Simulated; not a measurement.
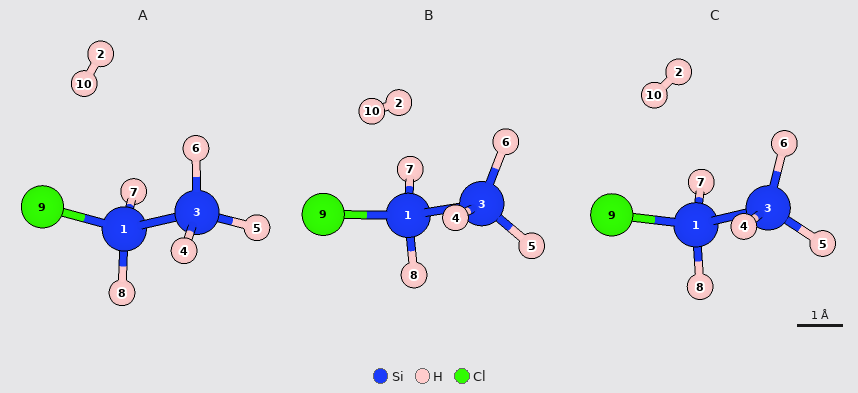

3 geometries from one relaxation of Si$_{2}$H$_{7}$Cl, in shuffled order. Style: ball-and-stick. Shown at a tilt.

The run prepares an end point of a later path (reaction) calculation, from a guessed geometry.

Method: RKS PBE0-D4/def2-SVP. Settings: no spin polarisation; force threshold 0.03 eV/Å; at most 50 steps.

Q: Put them in the order of the run, from the start to the converged end.

A: B, C, A. They are steps 0, 7, 16, at +18.2 kJ/mol, +2.21 kJ/mol relative to the last. After 14 accepted moves (16 points after the start) the energy has fallen by 18.2 kJ/mol. Largest force component: 1.5 eV/Å at the start, 0.026 eV/Å at the end. The line search rejected the trial steps at points 4, 8 of the run. The forces were under the threshold at step 11, but the run went on from there. H2 moves most after the best rigid fit: 1.14 Å. By element the largest moves are H 1.14 Å, Si 0.31 Å, Cl 0.21 Å. Among the contacts that change: H2–H10 0.719 → 0.763 Å, Si1–Cl9 2.113 → 2.082 Å, Si1–Si3 2.353 → 2.341 Å. Bond angles that change, for instance: H8–Si1–Cl9 105.8° → 108.0°, Si3–Si1–Cl9 109.5° → 107.4°. Groups turn about Si1–Si3 by about 40°.

Limits of the set-up: the start holds two separate molecules, 2.4 Å apart at their closest, whose relative position is a soft coordinate.

Timing: the PBE0-D4/def2-SVP relaxation behind this (10 atoms in its input) needed 29 s of wall time on 2 threads of Arm Neoverse V1, with a peak memory of 0.18 GiB. The command was `dft run input.yaml --threads 2 --pin off --max-ram 3072MiB --backend cpu --events-out ev --progress --plain --runs-dir out`. The host was shared, and the program was a development build.
